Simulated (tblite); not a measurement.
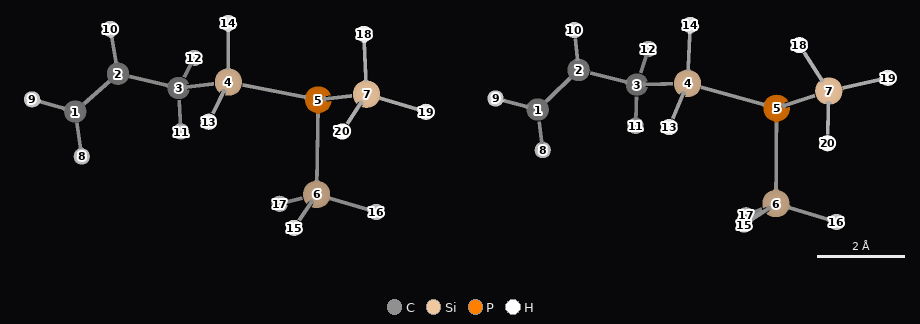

Two geometries of C3H13PSi3, drawn at one scale. One is the start of a relaxation, the other its converged end. Style: ball-and-stick. Shown at a tilt.

All numbers below come from tblite 0.8.0, GFN2-xTB geometry optimisation, gas phase. 

**Which geometry has the lower energy?**

The left one is the relaxed one. The largest move after the best rigid fit is that of H19, 0.80 Å. By element the largest moves are H 0.80 Å, Si 0.25 Å, P 0.20 Å, C 0.17 Å. Near-neighbour distances that change, for instance: C3–Si4 1.861 → 1.908 Å, C2–C3 1.516 → 1.484 Å, C1–H9 1.107 → 1.076 Å, Si4–P5 2.206 → 2.229 Å. Among the angles between lasting bonds that change: P5–Si6–H15 103.8° → 113.0°, C1–C2–C3 116.3° → 124.8°, P5–Si4–H13 105.0° → 113.5°. Among other motions, groups turn about P5–Si7 by about 35°. After 128 geometry steps the energy has fallen by 32.8 kJ/mol. The run took 1.4 s on 1 thread of Intel(R) Xeon(R) 6975P-C, on a shared host.
